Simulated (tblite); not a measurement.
C₅H₁₀GaNO₂: geometry relaxation (part 1 of 4)

The run: geometry relaxation of C₅H₁₀GaNO₂. Method and program: GFN2-xTB geometry optimisation, gas phase (tblite 0.8.0).

It belongs to a series of runs on one base structure; here: H on Ga replaced by NMe2.

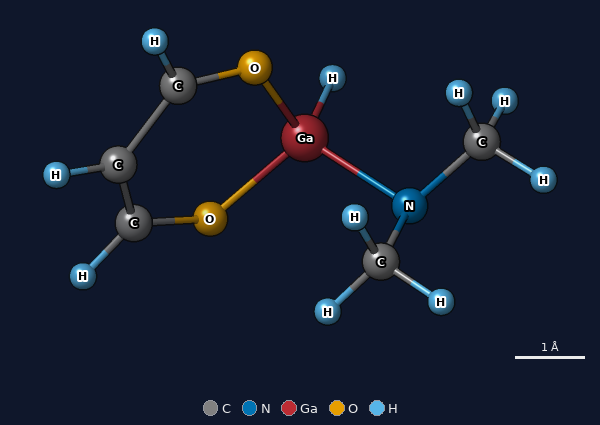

The starting structure (ball-and-stick view, seen at a tilt). Sticks mark near contacts.

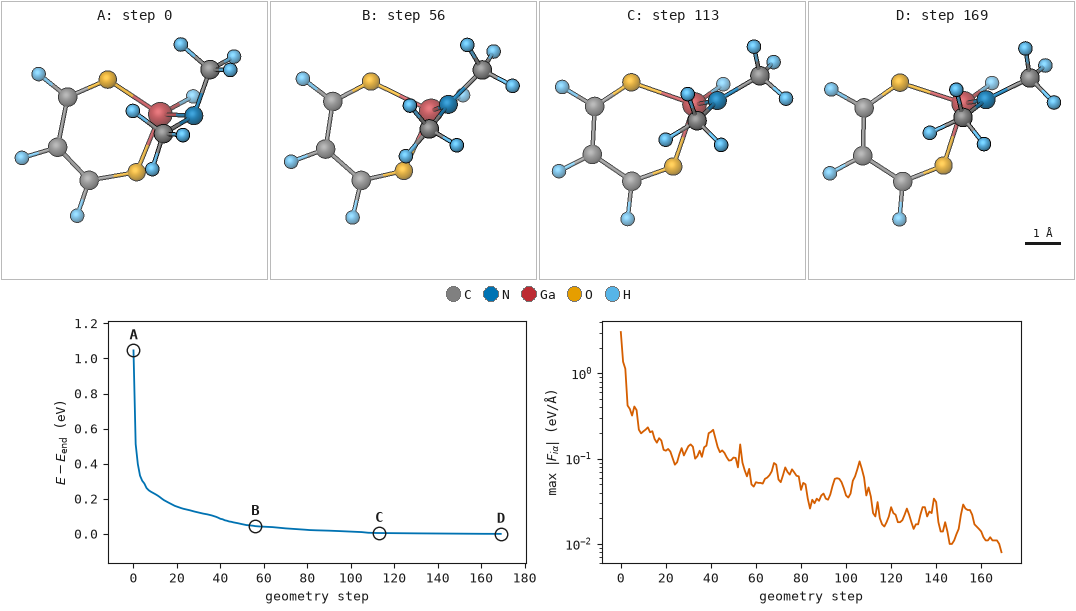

Frames of the relaxation (ball-and-stick view, seen at a tilt) above the curves, on which the letters mark them (steps are counted from 0).

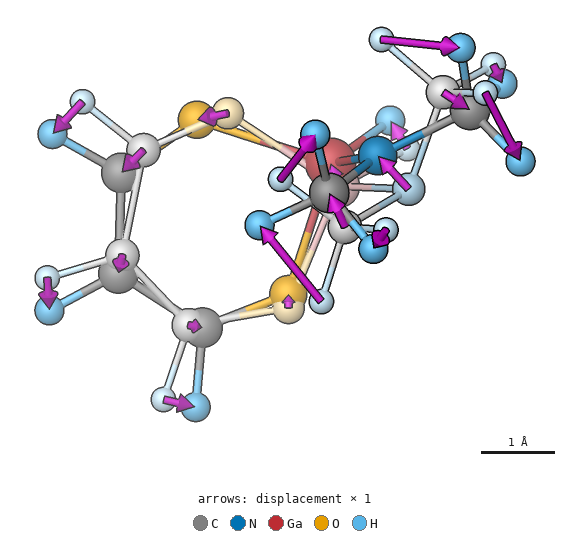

Start (faint) and end (solid) with the displacements as pink arrows, at true length (ball-and-stick view, seen at a tilt). The two geometries are laid on each other by the best rigid fit. The energy falls by 1.046 eV in 169 geometry steps. The largest force component goes from 3.1 to 0.008 eV/Å. The largest move after the best rigid fit is that of H10, 1.36 Å. By element the largest moves are H 1.36 Å, N 0.63 Å, C 0.55 Å, O 0.50 Å, Ga 0.33 Å. Distances before and after: O5–C6 1.401 → 1.271 Å, Ga4–O9 1.827 → 1.932 Å, Ga4–H16 1.620 → 1.516 Å, C7–C8 1.483 → 1.388 Å. Among the angles that change: C1–N2–Ga4 109.4° → 125.6°, O5–Ga4–O9 102.1° → 89.7°, C3–N2–Ga4 109.5° → 121.7°. (Atoms are counted from 1 in the order of the input.)

The input that produced these results follows, with the program's output.

### Input
```
{"job": {"kind": "relax", "xc": "GFN2-xTB", "basis": "xTB"}, "charge": 0, "multiplicity": 1}
C     -1.162000    -1.427700    -0.248300
N     -1.468000    -0.411900     0.766600
C     -2.600600     0.396700     0.370500
Ga     0.078100     0.726100     1.026000
O      1.544100    -0.311000     1.433600
C      2.535800    -0.519000     0.465800
C      2.581300     0.111000    -0.724800
C      1.615200     1.134400    -1.191600
O      0.570000     1.474700    -0.566700
H     -0.320300    -2.057100     0.081500
H     -2.048100    -2.098700    -0.385200
H     -0.924300    -0.953900    -1.221000
H     -2.844600     1.151100     1.164500
H     -3.506500    -0.239600     0.242700
H     -2.410500     0.939300    -0.588200
H     -0.198000     1.830100     2.179400
H      3.330800    -1.216700     0.709300
H      3.403200    -0.130500    -1.383900
H      1.814700     1.611800    -2.137500
```

The first line tells a small driver script what to run in tblite; the rest is the geometry in Å.

Launched with:
```bash
OMP_NUM_THREADS=1 python <driver script> task.json out
```

### Output
```
step      E/eV     max force
  0    -763.37311    4.071
  1    -763.90722    1.883
  2    -764.02162    1.600
  3    -764.08683    0.609
  4    -764.11588    0.393
  5    -764.13196    0.457
  6    -764.15761    0.410
  7    -764.17033    0.389
  8    -764.17867    0.274
  9    -764.18528    0.247
 10    -764.19233    0.254
 11    -764.19968    0.268
 12    -764.20816    0.292
 13    -764.21780    0.256
 14    -764.22663    0.272
 15    -764.23370    0.227
 16    -764.24009    0.190
 17    -764.24662    0.221
 18    -764.25346    0.182
 19    -764.25931    0.177
 20    -764.26382    0.181
 21    -764.26803    0.154
 22    -764.27239    0.178
 23    -764.27608    0.146
 24    -764.27885    0.105
 25    -764.28149    0.113
 26    -764.28473    0.157
 27    -764.28834    0.151
 28    -764.29161    0.117
 29    -764.29458    0.139
 30    -764.29774    0.181
 31    -764.30081    0.194
 32    -764.30329    0.158
 33    -764.30551    0.126
 34    -764.30782    0.122
 35    -764.31071    0.165
 36    -764.31388    0.132
 37    -764.31777    0.138
 38    -764.32184    0.144
 39    -764.32702    0.247
 40    -764.33314    0.274
 41    -764.33570    0.235
 42    -764.34146    0.208
 43    -764.34416    0.161
 44    -764.34832    0.119
 45    -764.35020    0.126
 46    -764.35344    0.119
 47    -764.35563    0.116
 48    -764.35819    0.110
 49    -764.36076    0.101
 50    -764.36375    0.116
 51    -764.36660    0.120
 52    -764.36894    0.088
 53    -764.36981    0.153
 54    -764.37153    0.108
 55    -764.37255    0.089
 56    -764.37485    0.081
 57    -764.37593    0.090
 58    -764.37686    0.069
 59    -764.37738    0.052
 60    -764.37788    0.055
 61    -764.37846    0.057
 62    -764.37910    0.069
 63    -764.37976    0.070
 64    -764.38054    0.076
 65    -764.38155    0.078
 66    -764.38280    0.077
 67    -764.38406    0.096
 68    -764.38535    0.108
 69    -764.38648    0.090
 70    -764.38768    0.070
 71    -764.38847    0.057
 72    -764.38925    0.069
 73    -764.39009    0.080
 74    -764.39118    0.085
 75    -764.39206    0.080
 76    -764.39280    0.097
 77    -764.39347    0.079
 78    -764.39451    0.066
 79    -764.39529    0.068
 80    -764.39642    0.056
 81    -764.39726    0.070
 82    -764.39784    0.062
 83    -764.39827    0.041
 84    -764.39863    0.032
 85    -764.39890    0.040
 86    -764.39915    0.043
 87    -764.39948    0.044
 88    -764.39991    0.043
 89    -764.40037    0.044
 90    -764.40077    0.044
 91    -764.40116    0.046
 92    -764.40160    0.042
 93    -764.40215    0.040
 94    -764.40274    0.051
 95    -764.40328    0.059
 96    -764.40379    0.061
 97    -764.40433    0.060
 98    -764.40491    0.061
 99    -764.40546    0.054
100    -764.40588    0.042
101    -764.40627    0.050
102    -764.40672    0.049
103    -764.40724    0.058
104    -764.40790    0.082
105    -764.40885    0.105
106    -764.41014    0.119
107    -764.41155    0.094
108    -764.41259    0.074
109    -764.41312    0.045
110    -764.41345    0.062
111    -764.41375    0.046
112    -764.41408    0.025
113    -764.41422    0.025
114    -764.41437    0.034
115    -764.41451    0.025
116    -764.41464    0.022
117    -764.41471    0.020
118    -764.41480    0.020
119    -764.41493    0.024
120    -764.41508    0.027
121    -764.41521    0.024
122    -764.41532    0.025
123    -764.41542    0.021
124    -764.41553    0.022
125    -764.41563    0.024
126    -764.41571    0.025
127    -764.41580    0.029
128    -764.41592    0.027
129    -764.41604    0.027
130    -764.41611    0.020
131    -764.41617    0.020
132    -764.41623    0.020
133    -764.41631    0.026
134    -764.41641    0.027
135    -764.41652    0.028
136    -764.41664    0.021
137    -764.41678    0.027
138    -764.41694    0.028
139    -764.41709    0.035
140    -764.41721    0.032
141    -764.41729    0.021
142    -764.41737    0.017
143    -764.41743    0.017
144    -764.41748    0.018
145    -764.41752    0.015
146    -764.41755    0.011
147    -764.41757    0.011
148    -764.41760    0.012
149    -764.41764    0.013
150    -764.41769    0.019
151    -764.41778    0.026
152    -764.41791    0.032
153    -764.41806    0.027
154    -764.41822    0.033
155    -764.41837    0.030
156    -764.41848    0.027
157    -764.41857    0.026
158    -764.41862    0.019
159    -764.41866    0.016
160    -764.41869    0.014
161    -764.41872    0.013
162    -764.41875    0.013
163    -764.41878    0.014
164    -764.41881    0.015
165    -764.41885    0.013
166    -764.41889    0.014
167    -764.41892    0.014
168    -764.41896    0.012
169    -764.41898    0.008
```

### Trajectory as extended XYZ (Å, eV, eV/Å), 43 of the 170 frames kept, from step=0 to step=169
```
19
Properties=species:S:1:pos:R:3:forces:R:3 step=0 energy=-763.37311
C    -1.1620   -1.4277   -0.2483   -0.6860  -0.2520   0.1090
N    -1.4680   -0.4119    0.7666    0.6980   0.1330  -0.6310
C    -2.6006    0.3967    0.3705   -0.8100   0.3150   0.0490
Ga    0.0781    0.7261    1.0260   -1.2170   0.0520   2.1890
O     1.5441   -0.3110    1.4336    3.0530  -0.6870  -2.6040
C     2.5358   -0.5190    0.4658   -2.7160   0.5670   2.6370
C     2.5813    0.1110   -0.7248   -1.1400   1.8560  -1.4540
C     1.6152    1.1344   -1.1916    1.1800  -2.0220   1.2750
O     0.5700    1.4747   -0.5667    0.8170   0.3190  -0.6110
H    -0.3203   -2.0571    0.0815   -0.1850   0.3080  -0.0480
H    -2.0481   -2.0987   -0.3852    0.5070   0.4180   0.0160
H    -0.9243   -0.9539   -1.2210   -0.0730  -0.3350   0.0720
H    -2.8446    1.1511    1.1645    0.4020  -0.5490  -0.5620
H    -3.5065   -0.2396    0.2427    0.4330   0.2420  -0.0030
H    -2.4105    0.9393   -0.5882   -0.2940  -0.2310   0.4360
H    -0.1980    1.8301    2.1794    0.2480  -0.3850  -0.7030
H     3.3308   -1.2167    0.7093   -0.1980  -0.0720   0.3480
H     3.4032   -0.1305   -1.3839   -0.0950   0.1610  -0.0630
H     1.8147    1.6118   -2.1375    0.0790   0.1590  -0.4500
19
Properties=species:S:1:pos:R:3:forces:R:3 step=4 energy=-764.11588
C    -1.1754   -1.4272   -0.2497   -0.0290   0.0040  -0.0440
N    -1.4474   -0.3974    0.7423   -0.0920  -0.0480  -0.0980
C    -2.6124    0.3972    0.3658   -0.0190  -0.0310  -0.0270
Ga   -0.0101    0.7283    1.1340   -0.0190  -0.2590   0.1550
O     1.6247   -0.3283    1.3790   -0.1910   0.1890   0.0200
C     2.4975   -0.4958    0.4789   -0.0540   0.0700   0.0300
C     2.5669    0.1405   -0.7485   -0.0810   0.0610  -0.0460
C     1.6491    1.0918   -1.1827    0.1030  -0.0560   0.0710
O     0.6179    1.4813   -0.5703    0.0100   0.0510   0.3830
H    -0.3324   -2.0393    0.0791    0.0340   0.0360   0.0410
H    -2.0391   -2.0854   -0.3836   -0.0780   0.0320   0.0530
H    -0.9299   -0.9813   -1.2243   -0.0100  -0.1420  -0.1940
H    -2.8235    1.1316    1.1467    0.0830   0.0040   0.0470
H    -3.4933   -0.2371    0.2432   -0.0280  -0.1190   0.0260
H    -2.4351    0.9336   -0.5735   -0.1810   0.0760  -0.1350
H    -0.1773    1.8180    2.1524    0.1060   0.2820   0.2060
H     3.2989   -1.2032    0.7238    0.0530  -0.0610   0.0150
H     3.3875   -0.1143   -1.3821    0.2660   0.0020  -0.2890
H     1.8236    1.5960   -2.1380    0.1280  -0.0880  -0.2130
19
Properties=species:S:1:pos:R:3:forces:R:3 step=8 energy=-764.17867
C    -1.1799   -1.4302   -0.2649   -0.0180  -0.0440  -0.0450
N    -1.4591   -0.3982    0.7160    0.0370   0.0900  -0.0890
C    -2.6235    0.3945    0.3541   -0.0700   0.0010  -0.0270
Ga   -0.0347    0.6984    1.2004    0.2190   0.1620  -0.0250
O     1.6129   -0.2996    1.3700    0.0400   0.0220  -0.0600
C     2.4951   -0.4817    0.4740    0.0960  -0.0270  -0.0510
C     2.5808    0.1368   -0.7635    0.0730  -0.0360   0.0500
C     1.6560    1.0944   -1.1753    0.0860  -0.0060   0.0390
O     0.6573    1.4879   -0.5138    0.1150   0.0780  -0.0220
H    -0.3330   -2.0270    0.0841   -0.0210  -0.0300  -0.0270
H    -2.0529   -2.0798   -0.3739   -0.0220  -0.0840  -0.0050
H    -0.9355   -1.0190   -1.2586   -0.0290  -0.0590  -0.0300
H    -2.8035    1.1247    1.1484   -0.0520  -0.0160  -0.0210
H    -3.4961   -0.2569    0.2498   -0.0770   0.0070   0.0410
H    -2.4798    0.9419   -0.5895   -0.1090  -0.0320  -0.0120
H    -0.1488    1.8598    2.1786    0.0490  -0.0150   0.0410
H     3.2878   -1.2012    0.7303   -0.0320   0.0250   0.0220
H     3.4079   -0.1029   -1.4161   -0.0990  -0.0090   0.0820
H     1.8390    1.5673   -2.1575   -0.1880  -0.0260   0.1390
19
Properties=species:S:1:pos:R:3:forces:R:3 step=12 energy=-764.20816
C    -1.1883   -1.4391   -0.2804    0.0110   0.0670   0.0360
N    -1.4486   -0.3721    0.6760    0.1030   0.1010  -0.0850
C    -2.6442    0.3918    0.3433    0.0510  -0.0140   0.0220
Ga    0.0027    0.7210    1.2128   -0.2330   0.0100  -0.1760
O     1.6185   -0.2813    1.3552    0.0570  -0.0880   0.1520
C     2.5109   -0.4805    0.4708   -0.0110  -0.0030   0.1000
C     2.6004    0.1336   -0.7597   -0.0260   0.0850  -0.0240
C     1.6751    1.0949   -1.1564   -0.0730   0.0430  -0.0180
O     0.7020    1.5166   -0.4791   -0.0410   0.1040   0.1660
H    -0.3399   -2.0295    0.0782   -0.0330  -0.0040  -0.0330
H    -2.0627   -2.0968   -0.3683    0.0560   0.0620   0.0560
H    -0.9476   -1.0558   -1.2860   -0.0500  -0.0630  -0.0110
H    -2.8099    1.1184    1.1433   -0.0540   0.0180  -0.0330
H    -3.5176   -0.2664    0.2660    0.0570  -0.0160   0.0590
H    -2.5356    0.9382   -0.6042   -0.1080  -0.0260  -0.0100
H    -0.1201    1.8772    2.2065    0.0360  -0.1130  -0.0190
H     3.2854   -1.2039    0.7419    0.1090  -0.1050   0.0360
H     3.4083   -0.1069   -1.4227    0.1150  -0.0930  -0.0690
H     1.8017    1.5498   -2.1446    0.0340   0.0330  -0.1490
19
Properties=species:S:1:pos:R:3:forces:R:3 step=16 energy=-764.24009
C    -1.1930   -1.4365   -0.2941    0.0220  -0.0160  -0.0600
N    -1.4213   -0.3218    0.6108   -0.0940  -0.0410   0.0000
C    -2.6601    0.3892    0.3338   -0.0570   0.0450  -0.0300
Ga    0.0008    0.7534    1.1883    0.1190  -0.0440  -0.0220
O     1.6405   -0.2830    1.3703   -0.0190  -0.0130   0.0080
C     2.5316   -0.4793    0.4830   -0.0070   0.0230   0.0000
C     2.6180    0.1431   -0.7548   -0.0420  -0.0500   0.0660
C     1.6844    1.1068   -1.1399    0.0890   0.0040  -0.0040
O     0.7546    1.5693   -0.4175    0.0880   0.0050  -0.0940
H    -0.3511   -2.0319    0.0657    0.0790   0.0610   0.0330
H    -2.0646   -2.0985   -0.3450   -0.0780   0.0970   0.1180
H    -0.9724   -1.1094   -1.3202    0.0010   0.0100  -0.0820
H    -2.8284    1.1176    1.1304    0.0370   0.0570   0.0070
H    -3.5233   -0.2851    0.3002    0.1060  -0.1390   0.0710
H    -2.6228    0.9271   -0.6219   -0.0550   0.0170  -0.0510
H    -0.0824    1.8627    2.2297   -0.0470  -0.1080  -0.0150
H     3.2996   -1.2212    0.7577   -0.0320   0.0940  -0.1050
H     3.4170   -0.1278   -1.4322   -0.1540   0.0400   0.1040
H     1.7631    1.5345   -2.1517    0.0460  -0.0430   0.0540
19
Properties=species:S:1:pos:R:3:forces:R:3 step=20 energy=-764.26382
C    -1.1940   -1.4318   -0.3137   -0.0550   0.0700   0.0560
N    -1.4131   -0.2866    0.5590    0.1240   0.1170  -0.0620
C    -2.6794    0.3937    0.3214    0.0730  -0.0820   0.0230
Ga    0.0188    0.7617    1.1593    0.0630  -0.0590   0.0740
O     1.6511   -0.2901    1.3900   -0.0730   0.0310  -0.0070
C     2.5391   -0.4741    0.4986   -0.0390  -0.0320  -0.0270
C     2.6175    0.1438   -0.7385   -0.0030  -0.0010  -0.0220
C     1.7057    1.1189   -1.1287   -0.0370   0.0050   0.0040
O     0.8076    1.6151   -0.3896   -0.0680   0.0600  -0.0510
H    -0.3440   -2.0140    0.0610   -0.0450   0.1110  -0.0470
H    -2.0809   -2.0742   -0.2986    0.0110  -0.0300  -0.0240
H    -0.9938   -1.1489   -1.3609   -0.0470  -0.0170   0.0720
H    -2.8335    1.1298    1.1178    0.0360  -0.0360  -0.0740
H    -3.5001   -0.3316    0.3447   -0.0230   0.0200   0.0170
H    -2.7047    0.9193   -0.6447   -0.0380  -0.0810   0.0490
H    -0.0681    1.8203    2.2429   -0.0720  -0.0380   0.0270
H     3.3099   -1.2168    0.7462    0.0160   0.0090   0.0200
H     3.3976   -0.1402   -1.4214    0.0610  -0.0490  -0.0330
H     1.7544    1.5150   -2.1523    0.1160   0.0020   0.0050
```

Run time: the GFN2-xTB geometry optimisation behind this (19 atoms in its input) took 2.3 s (wall time) on one thread of Arm Neoverse N1, with a peak memory of 0.18 GiB. The host was shared, so the time is rough.
